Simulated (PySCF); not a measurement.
# C5H6FNO (SMILES CC(=O)/N=C/C=C\F): what the fields show

Input

```
{"job": {"kind": "nmr", "xc": "PBE0", "basis": "pcSseg-1"}, "charge": 0, "multiplicity": 1}
C     -2.589447    -0.296940     0.829119
C     -1.731636     0.413103    -0.200266
O     -2.160914     0.905810    -1.215191
N     -0.448629     0.568112     0.221786
C      0.641204    -0.003044    -0.041227
C      1.874775     0.458823     0.557848
C      3.056161    -0.114152     0.342291
F      3.201816    -1.185341    -0.438835
H     -2.276165    -1.336483     0.904780
H     -2.466100     0.173014     1.801309
H     -3.630087    -0.249273     0.521959
H      0.713007    -0.864209    -0.711094
H      1.817796     1.321380     1.201639
H      3.997541     0.208725     0.763769
```

Command:

```sh
OMP_NUM_THREADS=1 python probes_run.py task.json out
```

Geometry: GFN2-xTB.

Level of theory: PBE0/pcSseg-1, SCF density, gas phase, non-relativistic (PySCF).

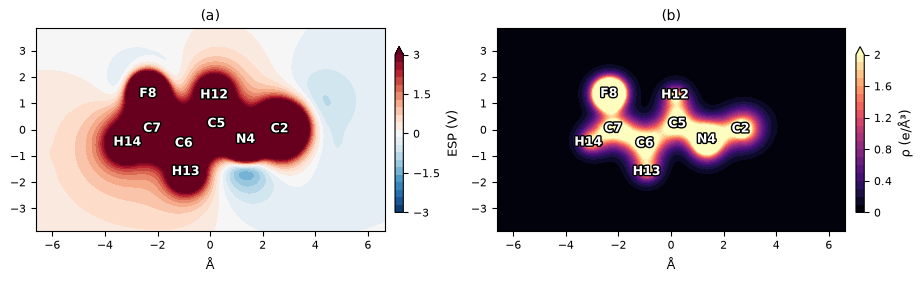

Figure 1. (a) electrostatic potential; (b) electron density on the plane of atoms F8, C7 and H14.

> What does the map show?

- The plane passes through C, N, F and H nuclei.
- C–N (1.26 Å): the density is about 2.8 e/Å³ at the midpoint.
- C–C (1.33 Å): ρ is about 2.3 e/Å³ halfway.
- C–F (1.33 Å): ρ is about 2.3 e/Å³ halfway.
- C–H (1.08 Å): ρ at the midpoint is about 2 e/Å³.
- C–N (1.36 Å): ρ is about 2.3 e/Å³ halfway.
- In this plane, outside the dense part of the molecule, the potential is most negative (−1.5 V) near N4.

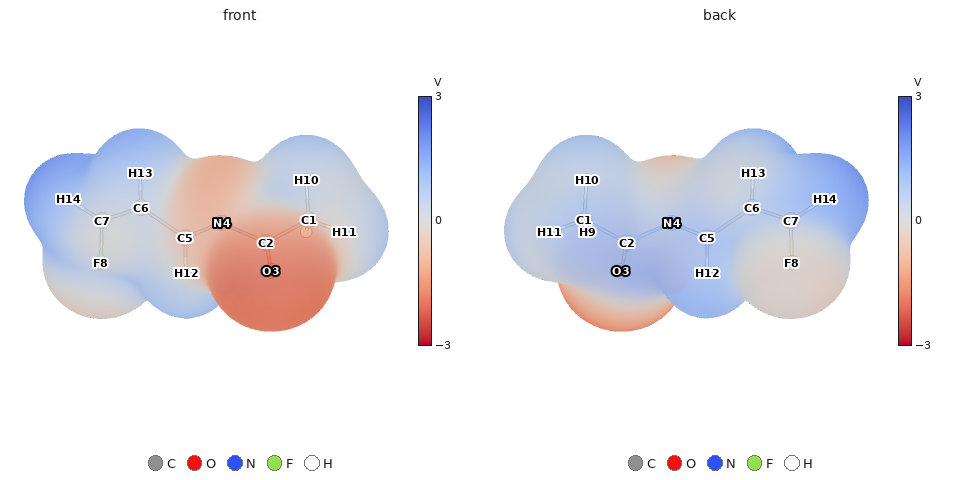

Figure 2. The molecular electrostatic potential painted on the density surface at 0.002 e/bohr³, seen from the front and from behind; red is negative and blue positive.

> Describe the electrostatic potential map.

The most negative region (about −2.0 V, or −46 kcal/mol for a unit charge) lies over O3, the most positive (about +1.7 V, or +39 kcal/mol for a unit charge) over H14. O3 is a likely acceptor of a hydrogen bond.

> What dipole moment does the calculation give?

Its dipole moment is 4.26 D.

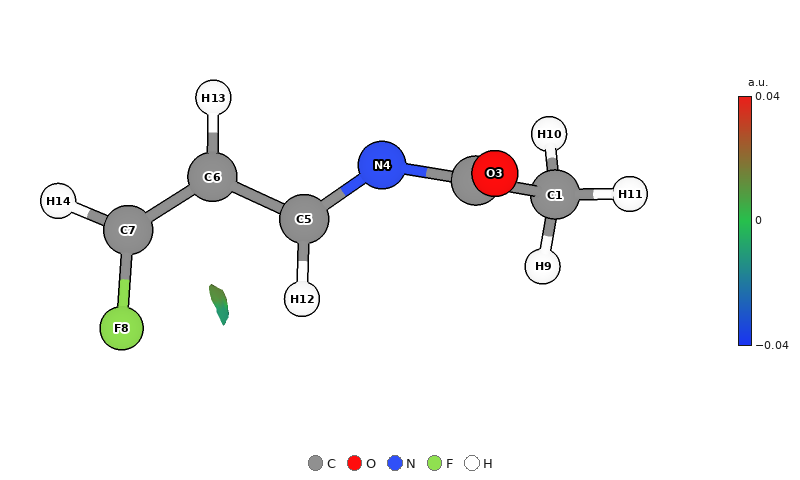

Figure 3. Non-covalent interaction (NCI) plot: the surface where the reduced density gradient is 0.5, for densities under 0.05 a.u., coloured by sign(λ₂)ρ; seen at an oblique angle.

> Identify the weak interactions.

Near H12, F8 and C5: mostly steric crowding (olive to red).

Time and hardware: the PBE0/pcSseg-1 NMR shielding run behind this (14 atoms in its input) needed 25 s of wall time on one thread of Arm Neoverse V1, with a peak memory of 0.73 GiB. The host was shared with other jobs, which can slow a run.
